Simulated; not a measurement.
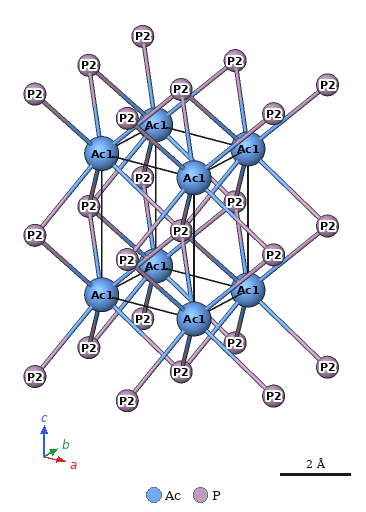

This is the input geometry for a relaxation of crystalline AcP (built on the WC type) (coarse preliminary run). A ball-and-stick model of the cell of the calculation, seen slightly off an axis.

Method: DFT PBE, scalar-relativistic, plane waves, PAW.

The input:
```yaml
crystal:
  lattice:
    - [4.268673329, 0.0, 0.0]
    - [-2.1343366645, 3.6967795434, 0.0]
    - [0.0, 0.0, 4.1660136814]
  atoms:
    - { symbol: Ac, position: [0.0, 0.0, 0.0] }
    - { symbol: P, position: [0.6666666667, 0.3333333333, 0.5] }
basis:
  ecutwfc: 600
  ecutrho_ratio: 5
kpoints:
  mp_grid: { grid: [6, 6, 4] }
hamiltonian:
  xc: pbe
scf:
  occupations: { method: gaussian, width: 0.05 }
output:
  forces: true
  stress: true
  eigenvalues: true
relax:
  f_tol: 0.04
  max_steps: 40
  cell: { stress_tol: 0.4, fix: [volume] }
```

Question: Where does the relaxation end?

Answer: The energy falls by 77.3 meV per cell of the calculation in 2 accepted moves (3 points after the start). All forces vanish by symmetry, so only the cell relaxes. Pressure: −3.66 GPa at the start and −3.02 GPa at the end. The SCF was repeated once at an unchanged geometry on a basis and grid sized afresh for the cell, which shifted the energy by less than 0.05 meV per cell of the calculation at most. The atoms keep their places relative to the cell (all moves are under 0.005 Å). The drawn cell changes at constant volume: a = b 4.269 → 4.364 Å (+2.2 %), c 4.166 → 3.986 Å (−4.3 %). Near-neighbour distances that change, for instance: Ac1–P2 3.227 → 3.213 Å. Among the angles between lasting bonds that change: P2–Ac1–P2 80.4° → 76.7°, Ac1–P2–Ac1 80.4° → 76.7°, P2–Ac1–P2 82.8° → 85.6°. The space group stays P-6m2 (No. 187). The run took of the order of 50 core-seconds on a shared host.

The structure at the end:

```xyz
2
Lattice="4.3639 0.0000 0.0000 -2.1820 3.7793 0.0000 0.0000 0.0000 3.9861" Properties=species:S:1:pos:R:3 pbc="T T T"
Ac    4.3639    0.0000    3.9861
P     2.1820    1.2598    1.9931
```

After the run, drawn alike:

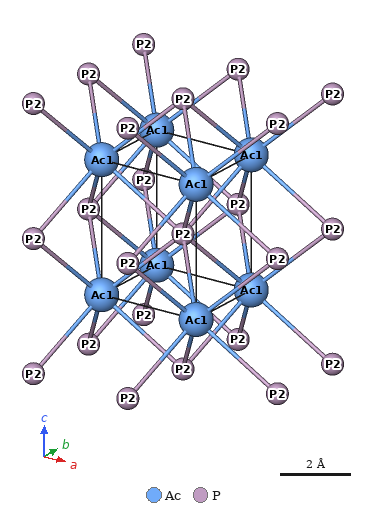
